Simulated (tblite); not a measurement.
# C$_{3}$H$_{8}$GeNO (charge −1): saddle-point search

C$_{3}$H$_{8}$GeNO, charge −1, computed with GFN2-xTB saddle search (eigenvector following) and harmonic vibrations, gas phase (tblite 0.8.0).

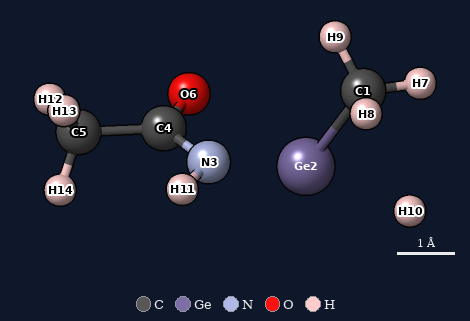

Fig. 1: The structure as given in the input (ball-and-stick view, seen at a tilt; atoms are numbered from 1 in the order of the input). Sticks mark near contacts.

The input
```
{"job": {"xc": "GFN2-xTB", "basis": "xTB", "kind": "saddle"}, "charge": -1, "multiplicity": 1}
C     -2.391192     0.158488     0.752353
Ge    -1.427061    -0.647992    -0.882751
N      0.381973     0.751793    -0.389975
C      1.139732    -0.252107    -0.057694
C      2.667784    -0.098872    -0.080459
O      0.640864    -1.353851     0.259891
H     -3.423238    -0.180334     0.795981
H     -2.392227     1.244100     0.648723
H     -1.889202    -0.091555     1.686009
H     -3.306292    -0.949907    -1.801679
H      0.886894     1.593895    -0.651408
H      3.143196    -1.015626     0.260492
H      2.975000     0.728162     0.559856
H      2.993768     0.113806    -1.099342
```

The first line tells a small driver script what to run in tblite; the rest is the geometry in Å.

Machine: 1 CPU thread, shared host.

Launched with:
```bash
OMP_NUM_THREADS=1 python <driver script> task.json out
```

Log
```
step      E/eV     max force
  0    -534.25793   0.0395
  1    -534.26990   0.0932
  2    -534.26198   0.0356
  3    -534.26842   0.0557
  4    -534.27412   0.0771
  5    -534.27879   0.0629
  6    -534.28597   0.0699
  7    -534.29039   0.1873
  8    -534.28856   0.0377
  9    -534.29148   0.0569
 10    -534.29422   0.0671
 11    -534.29683   0.0438
 12    -534.29966   0.0990
 13    -534.29816   0.0266
 14    -534.29982   0.0367
 15    -534.30143   0.0412
 16    -534.30293   0.0272
 17    -534.30452   0.0507
 18    -534.30578   0.0520
 19    -534.30659   0.0636
 20    -534.30637   0.1039
 21    -534.30727   0.0282
 22    -534.30730   0.0037
lowest wavenumbers (cm-1): -187.6 34.8 53.6 113.4 143.3 154.2
```

Trajectory as extended XYZ (Å, eV, eV/Å), 12 frames, from step=0 to step=22
```
14
Properties=species:S:1:pos:R:3:forces:R:3 step=0 energy=-534.25793
C    -2.3912    0.1585    0.7524    0.0100  -0.0100   0.0040
Ge   -1.4271   -0.6480   -0.8828    0.0010  -0.0020  -0.0040
N     0.3820    0.7518   -0.3900   -0.0010   0.0060  -0.0240
C     1.1397   -0.2521   -0.0577   -0.0060   0.0020   0.0010
C     2.6678   -0.0989   -0.0805   -0.0060   0.0000   0.0080
O     0.6409   -1.3539    0.2599   -0.0110   0.0210   0.0130
H    -3.4232   -0.1803    0.7960    0.0170  -0.0280   0.0190
H    -2.3922    1.2441    0.6487   -0.0110  -0.0110   0.0000
H    -1.8892   -0.0916    1.6860    0.0280   0.0010  -0.0030
H    -3.3063   -0.9499   -1.8017   -0.0060   0.0330  -0.0100
H     0.8869    1.5939   -0.6514    0.0060  -0.0020  -0.0390
H     3.1432   -1.0156    0.2605   -0.0150  -0.0040   0.0110
H     2.9750    0.7282    0.5599   -0.0050  -0.0030   0.0110
H     2.9938    0.1138   -1.0993    0.0020  -0.0020   0.0110
14
Properties=species:S:1:pos:R:3:forces:R:3 step=2 energy=-534.26198
C    -2.3844    0.1567    0.7502    0.0130  -0.0100   0.0040
Ge   -1.4266   -0.6317   -0.8959    0.0020   0.0000  -0.0080
N     0.3874    0.7682   -0.3964   -0.0050   0.0090  -0.0240
C     1.1335   -0.2423   -0.0601   -0.0050   0.0040   0.0000
C     2.6628   -0.1049   -0.0749   -0.0070   0.0030   0.0130
O     0.6219   -1.3397    0.2549   -0.0160   0.0120   0.0090
H    -3.4052   -0.2109    0.8145    0.0110  -0.0280   0.0190
H    -2.4186    1.2410    0.6392   -0.0130  -0.0040   0.0000
H    -1.8584   -0.0720    1.6758    0.0270  -0.0010  -0.0020
H    -3.3126   -0.9662   -1.7936   -0.0060   0.0260  -0.0050
H     0.9023    1.6042   -0.6577    0.0080   0.0020  -0.0340
H     3.1272   -1.0302    0.2572   -0.0110  -0.0110   0.0140
H     2.9761    0.7113    0.5764   -0.0070  -0.0030   0.0110
H     2.9946    0.1165   -1.0897    0.0080  -0.0010   0.0030
14
Properties=species:S:1:pos:R:3:forces:R:3 step=4 energy=-534.27412
C    -2.3666    0.1371    0.7539   -0.0280   0.0150   0.0180
Ge   -1.4268   -0.5933   -0.9267   -0.0100   0.0050  -0.0010
N     0.3996    0.8063   -0.4255    0.0130  -0.0030  -0.0150
C     1.1183   -0.2165   -0.0694   -0.0070   0.0010  -0.0080
C     2.6505   -0.1163   -0.0587   -0.0020  -0.0090   0.0000
O     0.5780   -1.3024    0.2431   -0.0010   0.0210  -0.0050
H    -3.3581   -0.3012    0.8610    0.0760   0.0070   0.0110
H    -2.4831    1.2175    0.6412   -0.0060  -0.0660   0.0150
H    -1.7866   -0.0519    1.6572   -0.0050   0.0180  -0.0370
H    -3.3266   -0.9396   -1.7941   -0.0070   0.0150  -0.0010
H     0.9376    1.6271   -0.6902    0.0020  -0.0070  -0.0190
H     3.0847   -1.0408    0.3161   -0.0180   0.0140   0.0050
H     2.9723    0.7161    0.5673   -0.0050  -0.0060   0.0100
H     3.0068    0.0579   -1.0753   -0.0020  -0.0050   0.0270
14
Properties=species:S:1:pos:R:3:forces:R:3 step=6 energy=-534.28597
C    -2.3302    0.1228    0.7591   -0.0090  -0.0040   0.0190
Ge   -1.4431   -0.5712   -0.9632   -0.0120   0.0040   0.0030
N     0.4074    0.8214   -0.5084    0.0260  -0.0220  -0.0010
C     1.0991   -0.2010   -0.1026   -0.0030   0.0150  -0.0100
C     2.6306   -0.1181   -0.0232    0.0110   0.0130  -0.0090
O     0.5356   -1.2751    0.2118    0.0090   0.0150  -0.0140
H    -3.2909   -0.3655    0.9138    0.0490   0.0050   0.0060
H    -2.5077    1.1948    0.6583   -0.0070  -0.0290   0.0050
H    -1.6970   -0.0403    1.6310   -0.0070   0.0210  -0.0340
H    -3.3738   -0.9108   -1.7732   -0.0040   0.0080   0.0030
H     0.9657    1.6283   -0.7743   -0.0030  -0.0080  -0.0020
H     3.0344   -1.0527    0.3620   -0.0150   0.0310  -0.0090
H     2.9325    0.7032    0.6294   -0.0190  -0.0370  -0.0240
H     3.0372    0.0643   -1.0207   -0.0160  -0.0120   0.0670
14
Properties=species:S:1:pos:R:3:forces:R:3 step=8 energy=-534.28856
C    -2.3235    0.1225    0.7590   -0.0060   0.0000   0.0130
Ge   -1.4472   -0.5689   -0.9689   -0.0070   0.0030  -0.0010
N     0.4092    0.8196   -0.5234    0.0120  -0.0110  -0.0030
C     1.0970   -0.2019   -0.1100   -0.0020   0.0070  -0.0070
C     2.6273   -0.1187   -0.0163    0.0040   0.0070  -0.0030
O     0.5313   -1.2754    0.2024    0.0030   0.0050  -0.0110
H    -3.2715   -0.3841    0.9299    0.0370   0.0010   0.0070
H    -2.5252    1.1895    0.6526   -0.0080  -0.0230   0.0020
H    -1.6760   -0.0205    1.6233   -0.0020   0.0180  -0.0240
H    -3.3839   -0.9013   -1.7665   -0.0050   0.0080   0.0030
H     0.9695    1.6258   -0.7863   -0.0010  -0.0040  -0.0010
H     3.0279   -1.0564    0.3630   -0.0080   0.0140  -0.0010
H     2.9217    0.6952    0.6477   -0.0130  -0.0180  -0.0090
H     3.0434    0.0746   -1.0065   -0.0060  -0.0060   0.0350
14
Properties=species:S:1:pos:R:3:forces:R:3 step=10 energy=-534.29422
C    -2.3057    0.1167    0.7584   -0.0210   0.0090   0.0290
Ge   -1.4567   -0.5559   -0.9887   -0.0060   0.0020  -0.0010
N     0.4107    0.8171   -0.5470    0.0080   0.0000  -0.0060
C     1.0914   -0.2063   -0.1280    0.0000  -0.0050  -0.0020
C     2.6192   -0.1205   -0.0004   -0.0020  -0.0020   0.0000
O     0.5227   -1.2836    0.1648    0.0040   0.0050  -0.0100
H    -3.2179   -0.4402    0.9710    0.0630   0.0230   0.0010
H    -2.5739    1.1687    0.6405    0.0010  -0.0540   0.0100
H    -1.6211    0.0261    1.6020   -0.0260   0.0200  -0.0420
H    -3.4100   -0.8578   -1.7572   -0.0030   0.0060   0.0030
H     0.9742    1.6271   -0.7908   -0.0030  -0.0050   0.0000
H     3.0110   -1.0491    0.4090   -0.0080   0.0080   0.0000
H     2.8980    0.7082    0.6510   -0.0060  -0.0070  -0.0010
H     3.0581    0.0496   -0.9845   -0.0020  -0.0010   0.0180
14
Properties=species:S:1:pos:R:3:forces:R:3 step=12 energy=-534.29966
C    -2.2835    0.1177    0.7556   -0.0320   0.0160   0.0500
Ge   -1.4684   -0.5545   -1.0058   -0.0040   0.0010  -0.0010
N     0.4109    0.8039   -0.5851    0.0080   0.0000  -0.0050
C     1.0854   -0.2162   -0.1491    0.0020  -0.0010  -0.0010
C     2.6088   -0.1214    0.0199   -0.0080   0.0030  -0.0010
O     0.5159   -1.2960    0.1319    0.0030   0.0030  -0.0070
H    -3.1495   -0.4899    1.0219    0.0850   0.0500  -0.0090
H    -2.6260    1.1464    0.6177    0.0150  -0.0840   0.0200
H    -1.5611    0.0968    1.5733   -0.0570   0.0170  -0.0630
H    -3.4406   -0.8184   -1.7379   -0.0020   0.0050   0.0020
H     0.9756    1.6175   -0.8131   -0.0020  -0.0030   0.0000
H     2.9973   -1.0569    0.4154   -0.0020  -0.0040   0.0040
H     2.8616    0.6912    0.7014   -0.0060  -0.0020   0.0010
H     3.0735    0.0798   -0.9460    0.0000   0.0000   0.0080
14
Properties=species:S:1:pos:R:3:forces:R:3 step=14 energy=-534.29982
C    -2.2817    0.1221    0.7549   -0.0080   0.0050   0.0180
Ge   -1.4693   -0.5633   -1.0029   -0.0020   0.0010  -0.0020
N     0.4095    0.7976   -0.5930    0.0030  -0.0030  -0.0030
C     1.0852   -0.2189   -0.1500    0.0010   0.0020  -0.0030
C     2.6078   -0.1198    0.0215    0.0060   0.0070   0.0010
O     0.5172   -1.2975    0.1375    0.0000   0.0000  -0.0050
H    -3.1514   -0.4763    1.0221    0.0350   0.0110   0.0020
H    -2.6148    1.1516    0.6145   -0.0020  -0.0310   0.0050
H    -1.5618    0.0981    1.5725   -0.0150   0.0120  -0.0250
H    -3.4419   -0.8276   -1.7332   -0.0030   0.0060   0.0020
H     0.9728    1.6108   -0.8249    0.0000  -0.0010  -0.0010
H     3.0017   -1.0649    0.3888   -0.0030   0.0090   0.0000
H     2.8540    0.6728    0.7292   -0.0070  -0.0140  -0.0090
H     3.0726    0.1153   -0.9371   -0.0050  -0.0040   0.0210
14
Properties=species:S:1:pos:R:3:forces:R:3 step=16 energy=-534.30293
C    -2.2647    0.1231    0.7533   -0.0060   0.0020   0.0120
Ge   -1.4780   -0.5649   -1.0142   -0.0020   0.0010  -0.0010
N     0.4098    0.7857   -0.6247    0.0040  -0.0020  -0.0030
C     1.0810   -0.2267   -0.1660    0.0010   0.0020  -0.0020
C     2.5993   -0.1193    0.0370    0.0010   0.0050   0.0000
O     0.5130   -1.3068    0.1152    0.0010   0.0000  -0.0040
H    -3.1004   -0.5055    1.0570    0.0260   0.0080   0.0010
H    -2.6462    1.1337    0.6028   -0.0020  -0.0210   0.0040
H    -1.5224    0.1454    1.5503   -0.0110   0.0090  -0.0170
H    -3.4637   -0.7978   -1.7185   -0.0020   0.0050   0.0010
H     0.9732    1.6016   -0.8463    0.0000  -0.0010  -0.0010
H     2.9939   -1.0691    0.3908   -0.0020   0.0020   0.0020
H     2.8232    0.6577    0.7686   -0.0050  -0.0070  -0.0040
H     3.0821    0.1429   -0.9052   -0.0030  -0.0020   0.0120
14
Properties=species:S:1:pos:R:3:forces:R:3 step=18 energy=-534.30578
C    -2.2372    0.1223    0.7518   -0.0180   0.0010   0.0250
Ge   -1.4919   -0.5637   -1.0338   -0.0050   0.0010   0.0030
N     0.4116    0.7697   -0.6760    0.0160  -0.0060   0.0020
C     1.0740   -0.2369   -0.1926    0.0040   0.0070  -0.0010
C     2.5845   -0.1175    0.0616   -0.0050   0.0140  -0.0050
O     0.5053   -1.3195    0.0762    0.0060   0.0040  -0.0030
H    -3.0249   -0.5447    1.1022    0.0420   0.0290  -0.0100
H    -2.6814    1.1067    0.5970    0.0100  -0.0360   0.0120
H    -1.4658    0.2008    1.5181   -0.0300   0.0050  -0.0290
H    -3.4977   -0.7537   -1.6949    0.0020   0.0020   0.0010
H     0.9755    1.5900   -0.8794   -0.0040  -0.0030   0.0010
H     2.9775   -1.0699    0.4100   -0.0010   0.0010   0.0010
H     2.7738    0.6462    0.8173   -0.0070  -0.0140  -0.0150
H     3.0967    0.1702   -0.8576   -0.0110  -0.0050   0.0210
14
Properties=species:S:1:pos:R:3:forces:R:3 step=20 energy=-534.30637
C    -2.2011    0.1153    0.7520    0.0360  -0.0310  -0.0600
Ge   -1.5093   -0.5591   -1.0605   -0.0090   0.0040   0.0130
N     0.4125    0.7538   -0.7352    0.0380   0.0070   0.0020
C     1.0649   -0.2469   -0.2272    0.0100  -0.0110   0.0090
C     2.5631   -0.1108    0.0906   -0.0220   0.0040  -0.0050
O     0.4979   -1.3363    0.0171    0.0210   0.0190  -0.0050
H    -2.9568   -0.5666    1.1300   -0.0600  -0.0700   0.0250
H    -2.6731    1.0847    0.6163   -0.0440   0.0910  -0.0240
H    -1.4090    0.2118    1.4894    0.0700   0.0080   0.0440
H    -3.5376   -0.7077   -1.6673    0.0070   0.0010   0.0020
H     0.9742    1.5828   -0.9087   -0.0160  -0.0150   0.0050
H     2.9491   -1.0531    0.4738   -0.0140   0.0080  -0.0070
H     2.7119    0.6679    0.8402   -0.0020  -0.0140  -0.0220
H     3.1132    0.1643   -0.8104   -0.0160  -0.0010   0.0220
14
Properties=species:S:1:pos:R:3:forces:R:3 step=22 energy=-534.30730
C    -2.2009    0.1168    0.7511   -0.0020   0.0000   0.0020
Ge   -1.5096   -0.5601   -1.0590    0.0000   0.0000   0.0000
N     0.4148    0.7485   -0.7397    0.0000   0.0000   0.0000
C     1.0656   -0.2504   -0.2264    0.0000   0.0000   0.0000
C     2.5617   -0.1135    0.0926    0.0010   0.0000   0.0000
O     0.4988   -1.3384    0.0218    0.0000   0.0000   0.0000
H    -2.9224   -0.5933    1.1526    0.0030   0.0020  -0.0010
H    -2.7177    1.0652    0.6064    0.0010  -0.0030   0.0000
H    -1.3998    0.2581    1.4753   -0.0020   0.0010  -0.0020
H    -3.5343   -0.6812   -1.6715   -0.0010   0.0000   0.0000
H     0.9755    1.5771   -0.9145    0.0000   0.0000   0.0000
H     2.9488   -1.0594    0.4647    0.0000   0.0010  -0.0010
H     2.7084    0.6565    0.8505    0.0000  -0.0010  -0.0010
H     3.1110    0.1742   -0.8041   -0.0010   0.0000   0.0020
```

Key numbers

```json
{"quantity": "outcome", "value": "converged"}
{"quantity": "total energy", "value": "−534.3073 eV"}
{"quantity": "point group", "value": "C1"}
{"quantity": "wall time", "value": "16 s"}
{"quantity": "peak memory", "value": "0.2 GiB"}
```

Hardware used: one thread of AMD EPYC. The machine was shared with other jobs.
